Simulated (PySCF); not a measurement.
# C₄H₄FO−: electronic excitations at several levels of theory, part 2 of 2

PySCF 2.14.0. Atoms count from 0. The steps go on from the part before.

## (6) Excited states and response: PBE0/6-31G*

Job settings and geometry (Å):

```
{"job": {"kind": "uv", "xc": "PBE0", "basis": "6-31G*"}, "charge": -1, "multiplicity": 1}
C     -1.725545     0.626181    -0.260723
C     -0.651192    -0.176622    -0.249207
C      0.669198     0.297866     0.282805
O      0.785451     1.472138     0.719855
C      1.613518    -0.711535     0.202480
F      2.903758    -0.538508     0.627018
H     -2.702477     0.311178    -0.642216
H     -1.595171     1.640887     0.132396
H     -0.723176    -1.203566    -0.634141
H      1.433000    -1.713363    -0.196312
```

Level: TDDFT PBE0/6-31G*, vertical, gas phase, core orbitals frozen in the response.

The program printed:

```text
coarse grid: 9000 points
cycle   1  E = -329.3128256071  dE =  8.197e-01  |g| = 9.800e-01  |ddm| = 3.166e+00
cycle   2  E = -328.3715889689  dE =  9.412e-01  |g| = 2.241e+00  |ddm| = 5.096e+00
cycle   3  E = -329.4971613557  dE = -1.126e+00  |g| = 3.111e-01  |ddm| = 4.398e+00
cycle   4  E = -329.5167967654  dE = -1.964e-02  |g| = 1.287e-01  |ddm| = 4.746e-01
cycle   5  E = -329.5197254826  dE = -2.929e-03  |g| = 4.530e-02  |ddm| = 1.516e-01
cycle   6  E = -329.5201884366  dE = -4.630e-04  |g| = 1.185e-02  |ddm| = 5.291e-02
cycle   7  E = -329.5202257255  dE = -3.729e-05  |g| = 4.023e-03  |ddm| = 1.619e-02
cycle   8  E = -329.5202291819  dE = -3.456e-06  |g| = 9.154e-04  |ddm| = 5.414e-03
final grid: 89136 points
cycle   9  E = -329.4831702382  dE = -9.054e-06  |g| = 1.094e-02  |ddm| = 2.325e-02
cycle  10  E = -329.4831123310  dE =  5.791e-05  |g| = 2.010e-02  |ddm| = 2.872e-02
cycle  11  E = -329.4831943808  dE = -8.205e-05  |g| = 2.626e-03  |ddm| = 2.048e-02
cycle  12  E = -329.4831960706  dE = -1.690e-06  |g| = 4.649e-04  |ddm| = 3.197e-03
cycle  13  E = -329.4831961211  dE = -5.044e-08  |g| = 8.231e-05  |ddm| = 6.339e-04
cycle  14  E = -329.4831961227  dE = -1.592e-09  |g| = 3.811e-05  |ddm| = 1.154e-04
cycle  15  E = -329.4831961230  dE = -3.074e-10  |g| = 7.609e-06  |ddm| = 3.852e-05
converged SCF energy = -329.4831961230

Static polarisability (au): isotropic 51.776, principal 19.739 47.925 87.663

Singlet excitations
state   eV       nm        f      main configurations
  1   3.9328    315.3   0.14968   H->L 0.96
  2   4.0849    303.5   0.00019   H-1->L 0.99
  3   5.6517    219.4   0.00006   H->L+1 0.96
  4   6.6282    187.1   0.00108   H->L+2 0.93
  5   6.7543    183.6   0.30271   H-2->L 0.88
  6   6.8924    179.9   0.01230   H-1->L+1 0.98
  7   7.1694    172.9   0.00249   H->L+4 0.46, H->L+5 0.45
  8   7.3412    168.9   0.00009   H-1->L+3 0.96
  9   7.6146    162.8   0.18145   H->L+3 0.65, H-1->L+2 0.24
 10   7.7117    160.8   0.00408   H->L+4 0.49, H->L+5 0.47

Triplet excitations (Tamm-Dancoff, eV): 2.3770 3.8566 4.3243 5.4658
```

Wall time 6.3 s (1 thread, shared host).

This run: HOMO 0.80 eV, LUMO 5.23 eV; lowest singlet 3.93 eV.

## (7) Ultraviolet spectrum: PBE0/def2-SVP

Settings changed since step 6:

```diff
@@ -1,2 +1,2 @@
-{"job": {"kind": "uv", "xc": "PBE0", "basis": "6-31G*"}, "charge": -1, "multiplicity": 1}
+{"job": {"kind": "uv", "xc": "PBE0", "basis": "def2-SVP"}, "charge": -1, "multiplicity": 1}
 C     -1.725545     0.626181    -0.260723
```

Method: TDDFT PBE0/def2-SVP, vertical, gas phase, core orbitals frozen in the response.

The program printed:

```text
coarse grid: 9000 points
cycle   1  E = -328.9997788973  dE =  7.596e-01  |g| = 9.654e-01  |ddm| = 3.469e+00
cycle   2  E = -327.8781265312  dE =  1.122e+00  |g| = 2.380e+00  |ddm| = 7.433e+00
cycle   3  E = -329.1815384284  dE = -1.303e+00  |g| = 2.917e-01  |ddm| = 6.716e+00
cycle   4  E = -329.1969235431  dE = -1.539e-02  |g| = 1.502e-01  |ddm| = 5.471e-01
cycle   5  E = -329.2010184928  dE = -4.095e-03  |g| = 3.693e-02  |ddm| = 1.844e-01
cycle   6  E = -329.2012873318  dE = -2.688e-04  |g| = 1.291e-02  |ddm| = 5.147e-02
cycle   7  E = -329.2013309610  dE = -4.363e-05  |g| = 4.073e-03  |ddm| = 1.946e-02
cycle   8  E = -329.2013347759  dE = -3.815e-06  |g| = 1.231e-03  |ddm| = 7.185e-03
final grid: 89136 points
cycle   9  E = -329.2543757335  dE = -6.017e-06  |g| = 1.130e-02  |ddm| = 3.269e-02
cycle  10  E = -329.2543001988  dE =  7.553e-05  |g| = 2.207e-02  |ddm| = 3.592e-02
cycle  11  E = -329.2544016402  dE = -1.014e-04  |g| = 2.398e-03  |ddm| = 2.623e-02
cycle  12  E = -329.2544030993  dE = -1.459e-06  |g| = 4.107e-04  |ddm| = 3.226e-03
cycle  13  E = -329.2544031378  dE = -3.843e-08  |g| = 8.517e-05  |ddm| = 6.982e-04
cycle  14  E = -329.2544031396  dE = -1.813e-09  |g| = 3.232e-05  |ddm| = 1.339e-04
cycle  15  E = -329.2544031398  dE = -2.121e-10  |g| = 8.898e-06  |ddm| = 3.981e-05
converged SCF energy = -329.2544031398

Static polarisability (au): isotropic 54.861, principal 25.130 48.831 90.622

Singlet excitations
state   eV       nm        f      main configurations
  1   3.8633    320.9   0.15318   H->L 0.96
  2   3.9988    310.1   0.00015   H-1->L 0.99
  3   4.8083    257.9   0.00045   H->L+1 0.94
  4   5.7388    216.0   0.00061   H->L+2 0.94
  5   6.0267    205.7   0.00187   H-1->L+1 0.99
  6   6.4798    191.3   0.00282   H->L+3 0.84, H->L+5 0.09
  7   6.6102    187.6   0.20706   H-2->L 0.71, H-1->L+2 0.19
  8   6.9468    178.5   0.13517   H-1->L+2 0.76, H-2->L 0.18
  9   7.1432    173.6   0.00466   H->L+5 0.56, H-1->L+4 0.24, H->L+3 0.11
 10   7.1999    172.2   0.00204   H-1->L+4 0.75, H->L+5 0.17

Triplet excitations (Tamm-Dancoff, eV): 2.3495 3.7770 4.3014 4.6781
```

It took 6.7 s on 1 thread, shared host.

This run: HOMO 0.50 eV, LUMO 4.87 eV; lowest singlet 3.86 eV.

## (8) Excited states and response: PBE0/def2-TZVP

Settings changed since step 7:

```diff
@@ -1,2 +1,2 @@
-{"job": {"kind": "uv", "xc": "PBE0", "basis": "def2-SVP"}, "charge": -1, "multiplicity": 1}
+{"job": {"kind": "uv", "xc": "PBE0", "basis": "def2-TZVP"}, "charge": -1, "multiplicity": 1}
 C     -1.725545     0.626181    -0.260723
```

Level: TDDFT PBE0/def2-TZVP, vertical, gas phase, core orbitals frozen in the response.

The program printed:

```text
coarse grid: 9000 points
cycle   1  E = -329.4431851923  dE =  7.962e-01  |g| = 9.871e-01  |ddm| = 2.587e+00
cycle   2  E = -328.1666938706  dE =  1.276e+00  |g| = 2.538e+00  |ddm| = 1.609e+01
cycle   3  E = -329.6288320562  dE = -1.462e+00  |g| = 3.104e-01  |ddm| = 1.550e+01
cycle   4  E = -329.6438998888  dE = -1.507e-02  |g| = 1.838e-01  |ddm| = 6.103e-01
cycle   5  E = -329.6494830477  dE = -5.583e-03  |g| = 4.013e-02  |ddm| = 2.379e-01
cycle   6  E = -329.6497531614  dE = -2.701e-04  |g| = 1.634e-02  |ddm| = 5.898e-02
cycle   7  E = -329.6498169532  dE = -6.379e-05  |g| = 4.341e-03  |ddm| = 2.438e-02
cycle   8  E = -329.6498206210  dE = -3.668e-06  |g| = 1.969e-03  |ddm| = 8.441e-03
final grid: 89136 points
cycle   9  E = -329.6454678175  dE = -3.791e-05  |g| = 1.158e-02  |ddm| = 8.080e-02
cycle  10  E = -329.6453866289  dE =  8.119e-05  |g| = 2.298e-02  |ddm| = 2.987e-02
cycle  11  E = -329.6454942074  dE = -1.076e-04  |g| = 2.489e-03  |ddm| = 2.473e-02
cycle  12  E = -329.6454956278  dE = -1.420e-06  |g| = 4.541e-04  |ddm| = 3.834e-03
cycle  13  E = -329.6454956549  dE = -2.715e-08  |g| = 2.358e-04  |ddm| = 1.029e-03
cycle  14  E = -329.6454956661  dE = -1.117e-08  |g| = 2.738e-05  |ddm| = 3.275e-04
cycle  15  E = -329.6454956662  dE = -1.045e-10  |g| = 1.847e-05  |ddm| = 4.502e-05
converged SCF energy = -329.6454956662

Static polarisability (au): isotropic 65.467, principal 38.361 57.281 100.760

Singlet excitations
state   eV       nm        f      main configurations
  1   3.9250    315.9   0.18032   H->L 0.96
  2   4.1569    298.3   0.00001   H-1->L 0.99
  3   4.6039    269.3   0.00139   H->L+1 0.93
  4   5.3872    230.1   0.00230   H->L+2 0.93
  5   5.6972    217.6   0.00742   H->L+3 0.92
  6   5.8677    211.3   0.00297   H-1->L+1 0.98
  7   6.4317    192.8   0.15819   H-2->L 0.58, H-1->L+2 0.34
  8   6.6025    187.8   0.18114   H-1->L+2 0.59, H-2->L 0.33
  9   6.6194    187.3   0.00852   H->L+4 0.83, H->L+6 0.09
 10   6.7898    182.6   0.00098   H->L+6 0.87, H->L+4 0.10

Triplet excitations (Tamm-Dancoff, eV): 2.4639 3.9472 4.3172 4.4923
```

Wall time 18 s (1 thread, shared host).

This run: HOMO 0.00 eV, LUMO 4.47 eV; lowest singlet 3.92 eV.

## (9) Side by side: electronic excitations

Excitations and ground-state properties, with basis size and wall time:

| run | lowest singlet (eV) | brightest (eV) | f | gap (eV) | α (Å³) | functions | time |
| --- | --- | --- | --- | --- | --- | --- | --- |
| CAM-B3LYP/def2-SVPD | 3.83 | 4.24 | 0.212 | 6.55 | 10.34 | 158 | 29 s |
| wB97X-D/def2-SVPD | 4.10 | 4.23 | 0.210 | 7.97 | 10.40 | 158 | 27 s |
| LC-wPBE/def2-SVPD | 4.40 | 4.59 | 0.255 | 8.71 | 10.03 | 158 | 43 s |
| PBE0/6-31G* | 3.93 | 6.75 | 0.303 | 4.43 | 7.67 | 92 | 6.3 s |
| PBE0/def2-SVP | 3.86 | 6.61 | 0.207 | 4.36 | 8.13 | 104 | 6.7 s |
| PBE0/def2-TZVP | 3.92 | 6.60 | 0.181 | 4.47 | 9.70 | 210 | 18 s |

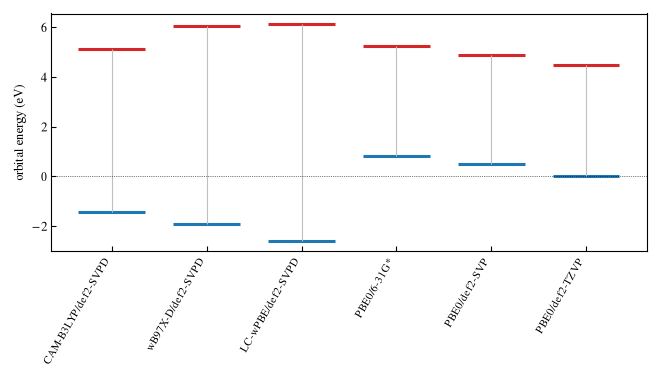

HOMO (blue) and LUMO (red) run by run.

## (10) What came out

The summary covers parts 1 to 2.

```
                                quantity                        value
                             point group                           Cs
    rotational constants (main isotopes)         9.92, 2.15, 1.76 GHz
    lowest singlet (CAM-B3LYP/def2-SVPD)  3.83 eV (324 nm), f = 0.005
brightest single state of those computed  state 2, 4.24 eV, f = 0.212
                          lowest triplet                      2.67 eV
       vertical ionisation energy (ΔSCF)                      2.14 eV
             range of the lowest singlet              3.83 to 4.40 eV
```

Single values in the summary come from the first run of each kind that ended normally (CAM-B3LYP/def2-SVPD), which need not be the best level. Relaxing lowered the energy by 0.053 eV in 9 steps; the close pair that moved most is C4–F5, from 1.397 to 1.369 Å. No frequency check was run at this level, so the end point may be a saddle. The lowest singlet, at 3.83 eV, is HOMO→LUMO 0.67, HOMO→LUMO+2 0.28 and is weak; of the 10 states computed, the strongest absorption comes from state 2 at 4.24 eV. The lowest triplet lies 1.16 eV below the lowest singlet (triplets in Tamm-Dancoff, singlets in full TDDFT). In the gas-phase run even the lowest singlet lies above the computed detachment energy of this anion, so its states are not to be taken as bound. At CAM-B3LYP/def2-SVPD, all states lie near or above the ionisation energy, where they hang on the basis. The orbital energy would give 1.41 eV for ionisation, ΔSCF gives 2.14 eV. The lowest singlet runs from 3.83 eV (CAM-B3LYP/def2-SVPD) to 4.40 eV (LC-wPBE/def2-SVPD), while the orbital gap spans 4.36 to 8.71 eV. The lowest state need not be the same one in every run. The runs solved for a few states only, so the brightest column depends on that window.
